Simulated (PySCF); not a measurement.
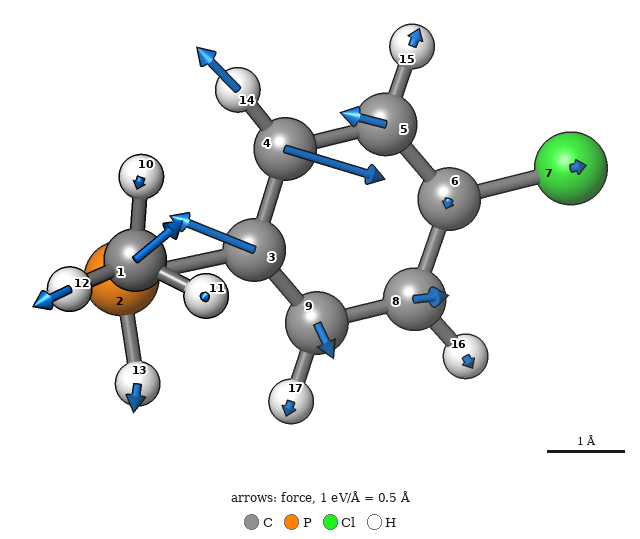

Starting geometry of C$_{7}$H$_{8}$ClP with the computed forces as blue arrows. A ball-and-stick model, seen from a free direction.

The start comes from GFN2-xTB. Its atoms were then displaced at random by about 0.01 Å.

These are results of PBE0-D3(BJ)/def2-SVP geometry optimisation, gas phase (PySCF), not measurements. 

### What follows when this structure is relaxed?

It isn't relaxed: the largest force vector, on C4, is 2.98 eV/Å. The final displacements have little in common with the starting forces (cosine between the two patterns 0.04). H10 moves most after the best rigid fit: 0.57 Å. By element the largest moves are H 0.57 Å, P 0.29 Å, C 0.27 Å, Cl 0.09 Å. Among the contacts that change: C4–H14 1.050 → 1.094 Å, C3–C9 1.364 → 1.401 Å, C1–H12 1.065 → 1.101 Å, P2–H13 1.395 → 1.428 Å. Bond angles that change, for instance: C3–C4–H14 123.6° → 119.6°, C3–C4–C5 117.9° → 121.3°, C4–C3–C9 121.3° → 118.3°. Among other motions, torsion angles change about P2–C3 by about 30°. The energy falls by 5.17 kcal/mol in 12 geometry steps.

Run time: the PBE0-D3(BJ)/def2-SVP geometry optimisation behind this (17 atoms in its input) needed 3.5 min (wall time) on one thread of Arm Neoverse V2, with a peak memory of 0.74 GiB. The host was shared with other jobs.
